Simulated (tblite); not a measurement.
**Run report: C4H4F3S, geometry relaxation (part 2 of 2)**

C4H4F3S, multiplicity 2; GFN2-xTB geometry optimisation, gas phase (tblite 0.8.0). It belongs to a series of runs on one base structure; here: H removed from sp2 C.

Geometry of the input (Å):
```
C  -2.6498  -0.5092  0.3131
S  -1.1065  -0.2649  1.1912
C  -0.0211  0.0123  -0.1137
C  1.2225  0.2433  0.1289
C  2.6272  0.4813  0.4178
F  2.7824  1.5795  1.1795
F  3.1925  -0.5642  1.0421
F  3.3100  0.6882  -0.7396
H  -3.4531  -0.7058  1.0343
H  -2.9194  0.3898  -0.2516
H  -2.5887  -1.3607  -0.3687
H  -0.3949  0.0097  -1.1386
```

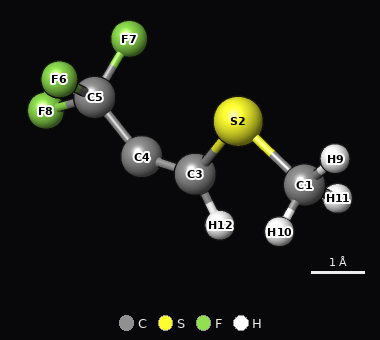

The geometry at step 33 of the log (ball-and-stick view, seen at a tilt; atoms are numbered from 1 in the order of the input).

Trajectory as extended XYZ, continued:
```
12
Properties=species:S:1:pos:R:3:forces:R:3 step=23 energy=-759.91412
C    -2.5836   -0.4948    0.3398   -0.0430  -0.0120  -0.0380
S    -1.0388   -0.2638    1.2735    0.0170   0.0270  -0.1200
C     0.0021    0.0286   -0.1724    0.0120  -0.0270  -0.0170
C     1.2582    0.2647   -0.2530    0.0090   0.0070   0.0000
C     2.5568    0.4732    0.3596   -0.0690   0.0080   0.0480
F     2.5842    1.5230    1.2048   -0.0250   0.0750   0.0230
F     2.9841   -0.5883    1.0725    0.0260  -0.0560  -0.0310
F     3.5048    0.7175   -0.5651    0.0860  -0.0220   0.0230
H    -3.3910   -0.6941    1.0365    0.0870   0.0160   0.0930
H    -2.7977    0.4142   -0.2165   -0.0550  -0.0210   0.0170
H    -2.4626   -1.3436   -0.3278   -0.0660  -0.0100   0.0000
H    -0.6155   -0.0373   -1.0572    0.0220   0.0170   0.0020
12
Properties=species:S:1:pos:R:3:forces:R:3 step=24 energy=-759.91563
C    -2.5863   -0.4953    0.3379   -0.0180  -0.0080  -0.0140
S    -1.0393   -0.2634    1.2675   -0.0060   0.0190  -0.0970
C     0.0015    0.0282   -0.1769    0.0110  -0.0240   0.0090
C     1.2583    0.2638   -0.2415    0.0010   0.0160  -0.0420
C     2.5574    0.4739    0.3657   -0.0400  -0.0020   0.0160
F     2.5902    1.5276    1.2076   -0.0050  -0.0020  -0.0090
F     2.9916   -0.5899    1.0731    0.0130   0.0130  -0.0270
F     3.4976    0.7153   -0.5707    0.0840  -0.0070   0.0740
H    -3.3875   -0.6935    1.0411    0.0570   0.0080   0.0920
H    -2.8027    0.4135   -0.2165   -0.0600  -0.0100   0.0010
H    -2.4672   -1.3448   -0.3281   -0.0690  -0.0180  -0.0120
H    -0.6124   -0.0361   -1.0646    0.0320   0.0150   0.0090
12
Properties=species:S:1:pos:R:3:forces:R:3 step=25 energy=-759.91675
C    -2.5866   -0.4954    0.3371    0.0080  -0.0050   0.0170
S    -1.0379   -0.2626    1.2641    0.0080   0.0180  -0.0760
C     0.0011    0.0275   -0.1792    0.1150   0.0050  -0.0340
C     1.2597    0.2643   -0.2489   -0.0870   0.0030   0.0190
C     2.5562    0.4744    0.3677    0.0270  -0.0020  -0.0460
F     2.5872    1.5299    1.2101   -0.0090  -0.0850  -0.0600
F     2.9902   -0.5924    1.0736   -0.0260   0.0820  -0.0420
F     3.5034    0.7149   -0.5675   -0.0010  -0.0100   0.1540
H    -3.3828   -0.6926    1.0456    0.0380   0.0030   0.0820
H    -2.8037    0.4136   -0.2157   -0.0690  -0.0060  -0.0110
H    -2.4681   -1.3456   -0.3278   -0.0770  -0.0220  -0.0200
H    -0.6175   -0.0367   -1.0647    0.0720   0.0190   0.0170
12
Properties=species:S:1:pos:R:3:forces:R:3 step=26 energy=-759.91829
C    -2.5870   -0.4957    0.3366    0.0120  -0.0030   0.0230
S    -1.0365   -0.2616    1.2593    0.0000   0.0090  -0.0320
C     0.0019    0.0268   -0.1819    0.0750   0.0060  -0.0330
C     1.2597    0.2647   -0.2492   -0.0230   0.0160   0.0080
C     2.5550    0.4745    0.3691    0.0580  -0.0030  -0.0560
F     2.5863    1.5307    1.2110   -0.0130  -0.1010  -0.0610
F     2.9903   -0.5929    1.0733   -0.0420   0.0860  -0.0250
F     3.5047    0.7140   -0.5645   -0.0120   0.0010   0.1440
H    -3.3788   -0.6920    1.0504    0.0270  -0.0010   0.0740
H    -2.8064    0.4132   -0.2152   -0.0720  -0.0040  -0.0160
H    -2.4709   -1.3464   -0.3278   -0.0780  -0.0220  -0.0200
H    -0.6172   -0.0361   -1.0664    0.0670   0.0150  -0.0080
12
Properties=species:S:1:pos:R:3:forces:R:3 step=28 energy=-759.92760
C    -2.5693   -0.4947    0.3454   -0.0310   0.0060   0.0390
S    -1.0024   -0.2495    1.2304   -0.0150  -0.0380   0.1190
C     0.0108    0.0233   -0.2220   -0.0860   0.0370  -0.0140
C     1.2634    0.2727   -0.2998    0.2270   0.0490  -0.0340
C     2.5361    0.4727    0.3696    0.1320  -0.0170  -0.0650
F     2.5326    1.5228    1.2193   -0.0170  -0.1060  -0.0300
F     2.9442   -0.6024    1.0761   -0.0990   0.0250   0.0930
F     3.5324    0.7104   -0.5097   -0.0230   0.0800   0.0040
H    -3.3299   -0.6840    1.0947   -0.0210  -0.0210   0.0150
H    -2.8096    0.4112   -0.2033   -0.0730  -0.0120  -0.0110
H    -2.4767   -1.3492   -0.3195   -0.0660   0.0000   0.0280
H    -0.6303   -0.0340   -1.0867    0.0720  -0.0030  -0.1450
12
Properties=species:S:1:pos:R:3:forces:R:3 step=29 energy=-759.93311
C    -2.5485   -0.4925    0.3577   -0.0680   0.0100   0.0400
S    -0.9681   -0.2400    1.2150   -0.0060  -0.0510   0.0570
C     0.0175    0.0228   -0.2598   -0.0750   0.0690   0.0090
C     1.2687    0.2802   -0.3511    0.2220   0.0270  -0.0490
C     2.5194    0.4696    0.3665    0.0900  -0.0240  -0.0390
F     2.4750    1.5108    1.2260    0.0160  -0.0810  -0.0220
F     2.8902   -0.6124    1.0823   -0.0930  -0.0020   0.1050
F     3.5546    0.7100   -0.4610   -0.0300   0.0970  -0.0290
H    -3.2879   -0.6776    1.1292   -0.0500  -0.0310  -0.0150
H    -2.8048    0.4103   -0.1907   -0.0590  -0.0240   0.0170
H    -2.4742   -1.3494   -0.3084   -0.0440   0.0220   0.0780
H    -0.6407   -0.0325   -1.1110    0.0970  -0.0120  -0.1520
12
Properties=species:S:1:pos:R:3:forces:R:3 step=30 energy=-759.93736
C    -2.5347   -0.4908    0.3680   -0.0820   0.0110   0.0380
S    -0.9425   -0.2333    1.2018   -0.0060  -0.0550  -0.0310
C     0.0235    0.0238   -0.2898   -0.0160   0.0930   0.0280
C     1.2751    0.2861   -0.3851    0.1080  -0.0140  -0.1030
C     2.5087    0.4667    0.3644    0.0050  -0.0290   0.0180
F     2.4329    1.4999    1.2298    0.0450  -0.0110   0.0200
F     2.8488   -0.6193    1.0884   -0.0530  -0.0430   0.1020
F     3.5672    0.7109   -0.4247    0.0290   0.0970  -0.0730
H    -3.2554   -0.6732    1.1578   -0.0750  -0.0340  -0.0380
H    -2.8050    0.4085   -0.1807   -0.0410  -0.0290   0.0460
H    -2.4761   -1.3497   -0.2987   -0.0190   0.0330   0.1120
H    -0.6411   -0.0302   -1.1365    0.1050  -0.0180  -0.1190
12
Properties=species:S:1:pos:R:3:forces:R:3 step=31 energy=-759.94079
C    -2.5228   -0.4890    0.3786   -0.0670   0.0110   0.0440
S    -0.9185   -0.2282    1.1889   -0.0040  -0.0480  -0.1030
C     0.0281    0.0266   -0.3172    0.0460   0.1030   0.0090
C     1.2809    0.2906   -0.4188    0.0470  -0.0440  -0.0890
C     2.4976    0.4632    0.3629   -0.0300  -0.0170   0.0400
F     2.3939    1.4893    1.2337    0.0630   0.0230   0.0240
F     2.8084   -0.6266    1.0959   -0.0180  -0.0320   0.0410
F     3.5784    0.7134   -0.3925    0.0010   0.0540  -0.0330
H    -3.2269   -0.6698    1.1833   -0.0980  -0.0320  -0.0460
H    -2.8036    0.4071   -0.1700   -0.0370  -0.0210   0.0620
H    -2.4757   -1.3492   -0.2869   -0.0080   0.0220   0.1170
H    -0.6385   -0.0282   -1.1633    0.1040  -0.0190  -0.0650
12
Properties=species:S:1:pos:R:3:forces:R:3 step=32 energy=-759.94420
C    -2.5237   -0.4884    0.3856   -0.0340   0.0060   0.0430
S    -0.9075   -0.2270    1.1722   -0.0080  -0.0310  -0.1280
C     0.0343    0.0323   -0.3362    0.1210   0.0900  -0.0250
C     1.2905    0.2931   -0.4286   -0.1890  -0.0990  -0.1900
C     2.4955    0.4603    0.3653   -0.1200  -0.0040   0.0880
F     2.3799    1.4820    1.2351    0.0530   0.1510   0.1450
F     2.7892   -0.6292    1.1029    0.0540  -0.0990   0.0470
F     3.5786    0.7172   -0.3749    0.1820   0.0260  -0.1070
H    -3.2095   -0.6690    1.2058   -0.1210  -0.0220  -0.0490
H    -2.8168    0.4032   -0.1629   -0.0270   0.0000   0.0720
H    -2.4887   -1.3503   -0.2768    0.0060  -0.0050   0.0950
H    -0.6207   -0.0249   -1.1928    0.0830  -0.0120   0.0090
12
Properties=species:S:1:pos:R:3:forces:R:3 step=33 energy=-759.94743
C    -2.5168   -0.4867    0.3960   -0.0090  -0.0020   0.0580
S    -0.8869   -0.2240    1.1540   -0.0060  -0.0150  -0.1250
C     0.0397    0.0382   -0.3625    0.1210   0.0650  -0.0800
C     1.2974    0.2954   -0.4623   -0.0880  -0.0870  -0.0450
C     2.4853    0.4570    0.3668   -0.0560   0.0370   0.0340
F     2.3493    1.4748    1.2415    0.0460   0.0890   0.0640
F     2.7552   -0.6368    1.1118    0.0560  -0.0040  -0.0690
F     3.5909    0.7210   -0.3469    0.0080  -0.0570   0.0350
H    -3.1861   -0.6669    1.2304   -0.1160  -0.0090  -0.0630
H    -2.8202    0.4014   -0.1514   -0.0290   0.0170   0.0760
H    -2.4917   -1.3504   -0.2627    0.0040  -0.0300   0.0710
H    -0.6147   -0.0236   -1.2201    0.0690  -0.0040   0.0450
12
Properties=species:S:1:pos:R:3:forces:R:3 step=34 energy=-759.95106
C    -2.5275   -0.4876    0.3943    0.0120  -0.0060   0.0190
S    -0.8968   -0.2279    1.1487    0.0160   0.0040  -0.0360
C     0.0415    0.0422   -0.3573    0.0660   0.0240  -0.0950
C     1.3001    0.2922   -0.4515   -0.0680  -0.0620  -0.0160
C     2.4910    0.4581    0.3708   -0.0010   0.0560  -0.0060
F     2.3690    1.4802    1.2429    0.0170   0.0500   0.0610
F     2.7719   -0.6350    1.1122    0.0430   0.0170  -0.0570
F     3.5881    0.7224   -0.3582    0.0280  -0.0640   0.0420
H    -3.1977   -0.6694    1.2264   -0.1180  -0.0050  -0.0220
H    -2.8319    0.4000   -0.1523   -0.0280   0.0270   0.0570
H    -2.5014   -1.3521   -0.2617   -0.0050  -0.0480   0.0310
H    -0.6051   -0.0238   -1.2196    0.0390   0.0060   0.0210
12
Properties=species:S:1:pos:R:3:forces:R:3 step=35 energy=-759.95349
C    -2.5398   -0.4889    0.3927   -0.0100  -0.0210   0.0200
S    -0.9057   -0.2314    1.1391    0.0230   0.0200   0.0440
C     0.0459    0.0473   -0.3571   -0.0080  -0.0220  -0.0580
C     1.3053    0.2886   -0.4423    0.0020  -0.0150   0.0260
C     2.4982    0.4606    0.3756    0.0430   0.0540  -0.0350
F     2.3896    1.4865    1.2466   -0.0120  -0.0150   0.0260
F     2.7896   -0.6331    1.1128    0.0160   0.0510  -0.0450
F     3.5884    0.7231   -0.3663    0.0390  -0.0540   0.0470
H    -3.2090   -0.6718    1.2268   -0.0740   0.0070  -0.0270
H    -2.8502    0.3978   -0.1519   -0.0100   0.0260   0.0430
H    -2.5172   -1.3557   -0.2598   -0.0060  -0.0460   0.0000
H    -0.5940   -0.0236   -1.2217   -0.0030   0.0150  -0.0410
12
Properties=species:S:1:pos:R:3:forces:R:3 step=36 energy=-759.95420
C    -2.5435   -0.4896    0.3930   -0.0070  -0.0190   0.0010
S    -0.9077   -0.2322    1.1372    0.0170   0.0220   0.0420
C     0.0478    0.0487   -0.3580   -0.0300  -0.0330  -0.0300
C     1.3073    0.2875   -0.4406    0.0230   0.0040   0.0300
C     2.5009    0.4620    0.3759    0.0390   0.0370  -0.0240
F     2.3944    1.4877    1.2478   -0.0180  -0.0200   0.0110
F     2.7937   -0.6318    1.1123    0.0120   0.0430  -0.0340
F     3.5903    0.7228   -0.3670    0.0450  -0.0380   0.0350
H    -3.2133   -0.6724    1.2266   -0.0610   0.0070  -0.0150
H    -2.8560    0.3973   -0.1509    0.0020   0.0140   0.0410
H    -2.5224   -1.3574   -0.2588   -0.0020  -0.0310   0.0010
H    -0.5903   -0.0233   -1.2229   -0.0190   0.0150  -0.0580
12
Properties=species:S:1:pos:R:3:forces:R:3 step=37 energy=-759.95519
C    -2.5474   -0.4908    0.3946   -0.0060  -0.0150   0.0010
S    -0.9076   -0.2321    1.1341   -0.0050   0.0200   0.0080
C     0.0507    0.0501   -0.3626   -0.0380  -0.0380   0.0060
C     1.3107    0.2865   -0.4420    0.0330   0.0300   0.0290
C     2.5039    0.4645    0.3755    0.0140  -0.0030   0.0000
F     2.3955    1.4878    1.2501   -0.0170  -0.0120  -0.0140
F     2.7949   -0.6299    1.1111    0.0100   0.0120  -0.0080
F     3.5959    0.7217   -0.3629    0.0440  -0.0030   0.0100
H    -3.2179   -0.6727    1.2286   -0.0280   0.0060  -0.0120
H    -2.8633    0.3969   -0.1469    0.0210  -0.0060   0.0330
H    -2.5289   -1.3604   -0.2560    0.0030  -0.0030   0.0060
H    -0.5852   -0.0222   -1.2287   -0.0320   0.0120  -0.0570
12
Properties=species:S:1:pos:R:3:forces:R:3 step=39 energy=-759.95578
C    -2.5459   -0.4917    0.3976   -0.0010  -0.0040   0.0100
S    -0.9036   -0.2298    1.1328   -0.0160   0.0090  -0.0210
C     0.0507    0.0487   -0.3687    0.0000  -0.0160  -0.0060
C     1.3113    0.2875   -0.4467    0.0010   0.0280   0.0080
C     2.5028    0.4653    0.3744   -0.0030  -0.0220   0.0090
F     2.3874    1.4859    1.2509    0.0000   0.0040  -0.0250
F     2.7887   -0.6298    1.1102    0.0140  -0.0180   0.0120
F     3.6013    0.7203   -0.3554    0.0060   0.0160   0.0070
H    -3.2180   -0.6719    1.2308   -0.0080  -0.0020  -0.0050
H    -2.8612    0.3975   -0.1413    0.0160  -0.0100   0.0110
H    -2.5276   -1.3618   -0.2527    0.0020   0.0100   0.0070
H    -0.5848   -0.0207   -1.2372   -0.0100   0.0050  -0.0040
12
Properties=species:S:1:pos:R:3:forces:R:3 step=40 energy=-759.95589
C    -2.5451   -0.4919    0.3984   -0.0020  -0.0010   0.0090
S    -0.9028   -0.2291    1.1320   -0.0100   0.0040  -0.0140
C     0.0503    0.0478   -0.3702    0.0120  -0.0070  -0.0140
C     1.3109    0.2884   -0.4474   -0.0100   0.0180  -0.0010
C     2.5022    0.4648    0.3745   -0.0020  -0.0160   0.0040
F     2.3854    1.4855    1.2505    0.0030   0.0060  -0.0180
F     2.7875   -0.6303    1.1104    0.0120  -0.0170   0.0110
F     3.6021    0.7203   -0.3537   -0.0050   0.0120   0.0080
H    -3.2177   -0.6717    1.2313   -0.0060  -0.0040  -0.0020
H    -2.8597    0.3975   -0.1400    0.0090  -0.0050   0.0020
H    -2.5266   -1.3617   -0.2519    0.0000   0.0060   0.0040
H    -0.5854   -0.0203   -1.2393    0.0000   0.0030   0.0090
12
Properties=species:S:1:pos:R:3:forces:R:3 step=41 energy=-759.95596
C    -2.5451   -0.4922    0.3989   -0.0040   0.0010   0.0060
S    -0.9027   -0.2285    1.1309   -0.0010   0.0020  -0.0010
C     0.0503    0.0472   -0.3716    0.0140  -0.0010  -0.0130
C     1.3108    0.2893   -0.4474   -0.0110   0.0080  -0.0050
C     2.5021    0.4642    0.3748    0.0010  -0.0070  -0.0010
F     2.3849    1.4855    1.2500    0.0020   0.0050  -0.0080
F     2.7877   -0.6308    1.1108    0.0070  -0.0110   0.0070
F     3.6024    0.7206   -0.3527   -0.0090   0.0050   0.0060
H    -3.2177   -0.6716    1.2318   -0.0050  -0.0050   0.0010
H    -2.8592    0.3973   -0.1391    0.0010   0.0010  -0.0040
H    -2.5266   -1.3617   -0.2514   -0.0020   0.0000   0.0010
H    -0.5857   -0.0200   -1.2405    0.0050   0.0020   0.0120
12
Properties=species:S:1:pos:R:3:forces:R:3 step=42 energy=-759.95599
C    -2.5457   -0.4923    0.3991   -0.0040   0.0010   0.0010
S    -0.9032   -0.2284    1.1302    0.0040   0.0010   0.0050
C     0.0507    0.0470   -0.3721    0.0080  -0.0010  -0.0060
C     1.3110    0.2899   -0.4471   -0.0050   0.0030  -0.0050
C     2.5025    0.4639    0.3751    0.0020  -0.0010  -0.0010
F     2.3855    1.4858    1.2496    0.0000   0.0020  -0.0010
F     2.7886   -0.6311    1.1111    0.0030  -0.0040   0.0030
F     3.6026    0.7209   -0.3525   -0.0060   0.0000   0.0020
H    -3.2181   -0.6718    1.2321   -0.0040  -0.0040   0.0030
H    -2.8599    0.3970   -0.1390   -0.0010   0.0030  -0.0050
H    -2.5275   -1.3618   -0.2513   -0.0010  -0.0020   0.0000
H    -0.5855   -0.0198   -1.2407    0.0040   0.0020   0.0050
12
Properties=species:S:1:pos:R:3:forces:R:3 step=43 energy=-759.95600
C    -2.5462   -0.4924    0.3991   -0.0020   0.0010   0.0000
S    -0.9036   -0.2284    1.1301    0.0040   0.0010   0.0040
C     0.0511    0.0469   -0.3720    0.0020  -0.0020   0.0000
C     1.3112    0.2901   -0.4469    0.0000   0.0010  -0.0030
C     2.5029    0.4638    0.3751    0.0010   0.0000   0.0000
F     2.3862    1.4860    1.2494   -0.0010   0.0000   0.0010
F     2.7894   -0.6311    1.1112    0.0010   0.0000   0.0010
F     3.6027    0.7210   -0.3526   -0.0020  -0.0010  -0.0010
H    -3.2186   -0.6720    1.2320   -0.0030  -0.0030   0.0020
H    -2.8605    0.3969   -0.1391    0.0000   0.0030  -0.0040
H    -2.5282   -1.3619   -0.2513   -0.0010  -0.0010   0.0000
H    -0.5852   -0.0197   -1.2404    0.0010   0.0020   0.0000
```

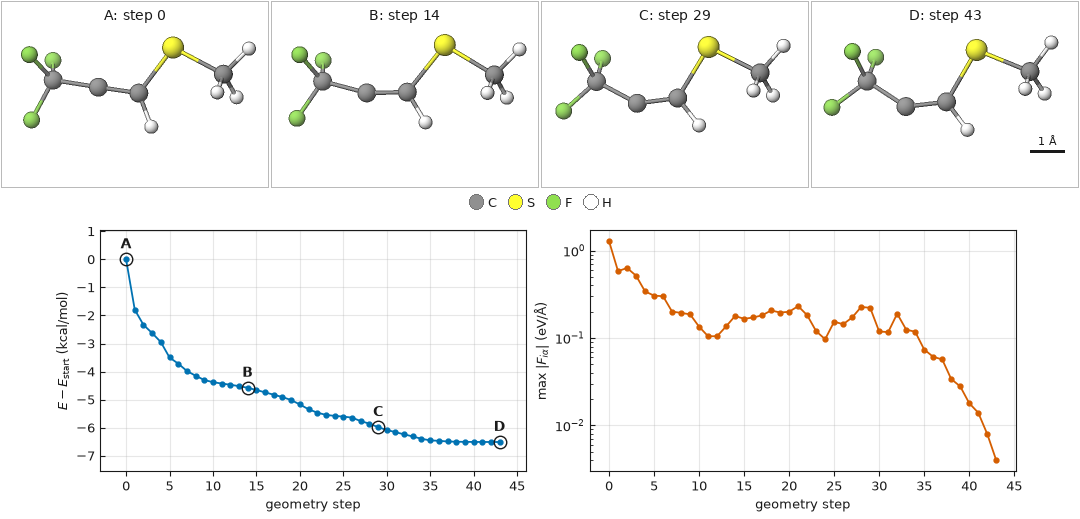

Frames of the relaxation (ball-and-stick view, seen at a tilt) above the curves, on which the letters mark them (steps are counted from 0).

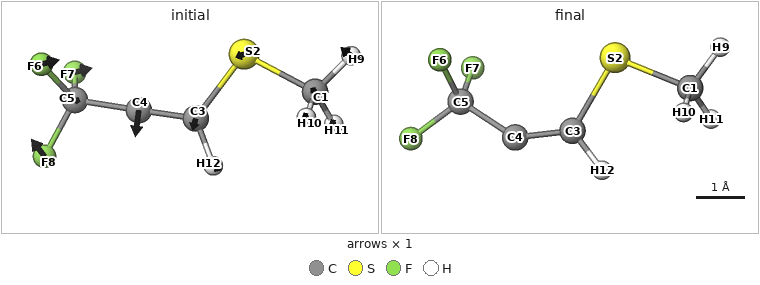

Before (left) and after (right) the relaxation, at one scale (ball-and-stick view, seen at a tilt). The black arrows give the displacements, at true length. The atom that moves furthest after the best rigid fit is C4 (0.58 Å). Largest moves by element: C 0.58 Å, F 0.49 Å, H 0.31 Å, S 0.21 Å. Among the contacts that change: S2–C3 1.720 → 1.801 Å, C1–S2 1.792 → 1.817 Å, C5–F8 1.360 → 1.344 Å, C3–H12 1.091 → 1.079 Å. Among the angles that change: C3–C4–C5 178.9° → 142.3°, S2–C3–H12 119.7° → 110.4°, S2–C3–C4 119.7° → 126.7°. Over 43 geometry steps the energy falls by 6.51 kcal/mol. The largest force component goes from 1.3 to 0.004 eV/Å. (Atoms are counted from 1 in the order of the input.)

Key numbers:

| quantity | value |
| --- | --- |
| outcome | converged |
| total energy | −759.9560 eV |
| peak memory | 0.18 GiB |

Time and hardware: the GFN2-xTB geometry optimisation behind this (12 atoms in its input) needed 0.25 s of wall time on one thread of Arm Neoverse V1. The host was shared, so the time is rough.
